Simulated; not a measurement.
# Electron bands of WGe₂P₄ monolayer in an electric field

WGe₂P₄ monolayer, a = 3.496 Å in the plane. Computed with PBE (a plane-wave cutoff of 420 eV and 18 × 18 × 1 k-points). The field stands at right angles to the layer. Each panel has its zero at its own valence-band top.

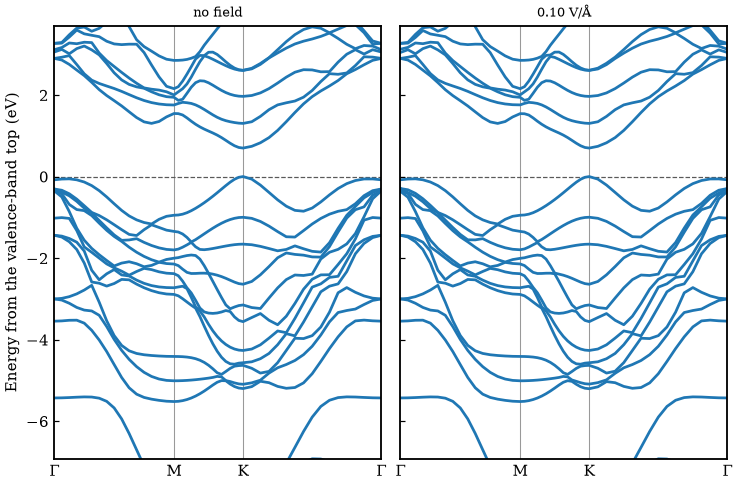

| field | gap on the path (eV) | smallest vertical gap (eV) | valence top | conduction bottom |
| --- | --- | --- | --- | --- |
| no field | 0.70 | 0.70 | K | K |
| 0.10 V/Å | 0.70 | 0.70 | K | K |

The gap on this path changes by less than 0.01 eV. Spin–orbit coupling is left out.

What the underlying runs cost (PBE-D3(BJ), Ge2P4W, 7 atoms, k-mesh 18×18×1, cutoff 420 eV), all on 2 threads of Intel Xeon Platinum 8488C (Sapphire Rapids), shared host:

| run | wall time |
| --- | --- |
| SCF, bands and DOS | 27 s |
| SCF and bands | 29 s |
